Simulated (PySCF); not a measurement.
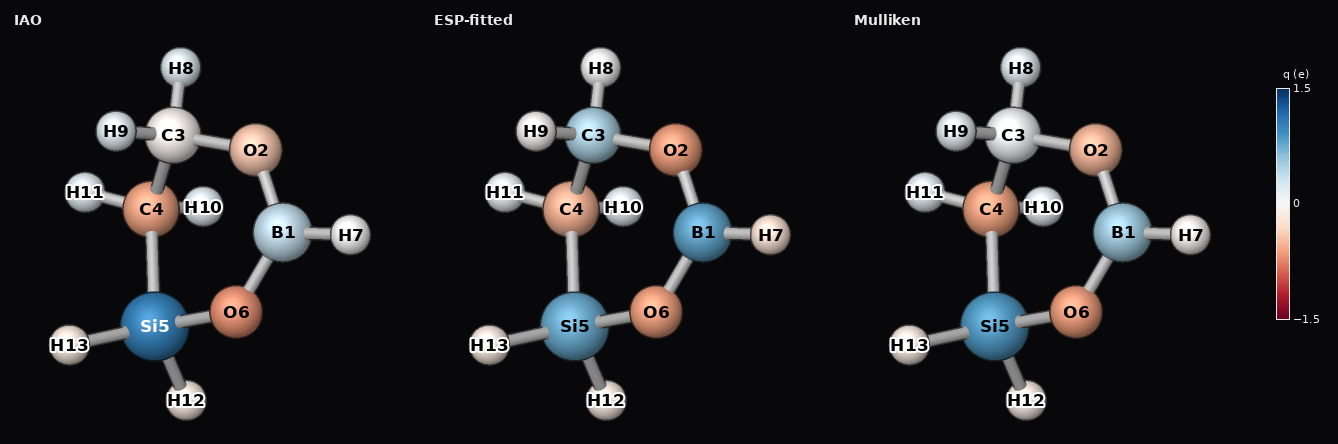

Atomic charges of one calculation by 3 schemes, on one colour scale. Computed geometry: GFN2-xTB optimisation. No frequency run is at hand to confirm it as a minimum. Level of theory: PBE0/pcSseg-1 (PySCF 2.14.0).

> On which atom do the schemes disagree most?

On C3 (from −0.05 to 0.46 e).

List the charges (e), one line for each set of equivalent atoms.

```tsv
atom	IAO	ESP-fitted	Mulliken
B1	0.36	0.78	0.52
O2	−0.40	−0.62	−0.49
C3	−0.05	0.46	0.05
C4	−0.58	−0.51	−0.59
Si5	1.02	0.74	0.84
O6	−0.66	−0.60	−0.61
H7	−0.01	−0.20	−0.05
H8	0.15	0.00	0.13
H9	0.13	−0.02	0.12
H10	0.15	0.14	0.15
H11	0.16	0.09	0.15
H12	−0.14	−0.14	−0.11
H13	−0.14	−0.13	−0.11
```

The geometry is semi-empirical. Around B, Si such bond lengths and angles can be off by a tenth of an ångström or more and by several degrees, and values that hang on the shape move with them.

Timing: the PBE0/pcSseg-1 NMR shielding run behind this (13 atoms in its input) took 13 s (wall time) on one thread of Arm Neoverse V2, with a peak memory of 0.7 GiB. The host was shared with other jobs, which can slow a run.
